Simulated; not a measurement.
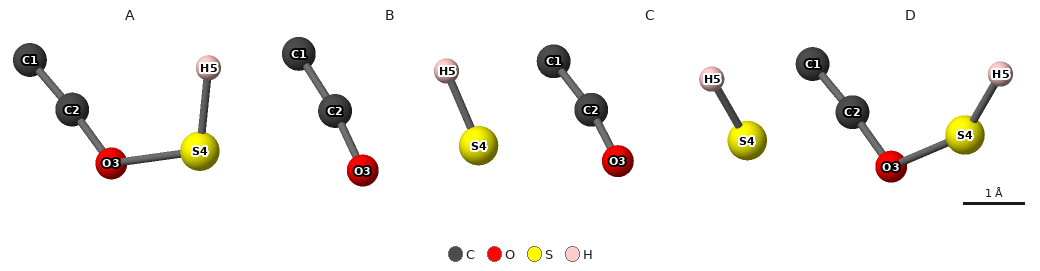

4 geometries from one relaxation of C2HOS (charge −1), in shuffled order. The picture is a ball-and-stick view, seen from a free direction.



Method: RKS PBE-D4/def2-SVPD. (force threshold 0.03 eV/Å; at most 250 steps)

> Put them in the order of the run, from the start to the converged end.

D, A, B, C. They are steps 0, 2, 6, 14, at +176.6 kJ/mol, +38.3 kJ/mol, +1.93 kJ/mol relative to the last. The atom that moves furthest after the best rigid fit is S4 (0.71 Å). By element the largest moves are S 0.71 Å, H 0.49 Å, O 0.34 Å, C 0.15 Å. Near-neighbour distances that change, for instance: O3–S4 1.799 → 2.362 Å, C2–S4 2.627 → 3.137 Å, C1–C2 1.212 → 1.308 Å, C2–O3 1.263 → 1.239 Å. Bonds break, among them: O3–S4 (1.80 → 2.36 Å). Among the angles between lasting bonds that change: C1–C2–O3 175.6° → 171.8°. The energy falls by 176.6 kJ/mol in 13 accepted moves (14 points after the start). Largest force component: 4.2 eV/Å at the start, 0.028 eV/Å at the end. The line search rejected the trial step at point 12 of the run, counted from 0. Cost: 24 s on 2 threads of Arm Neoverse V1 (shared host).
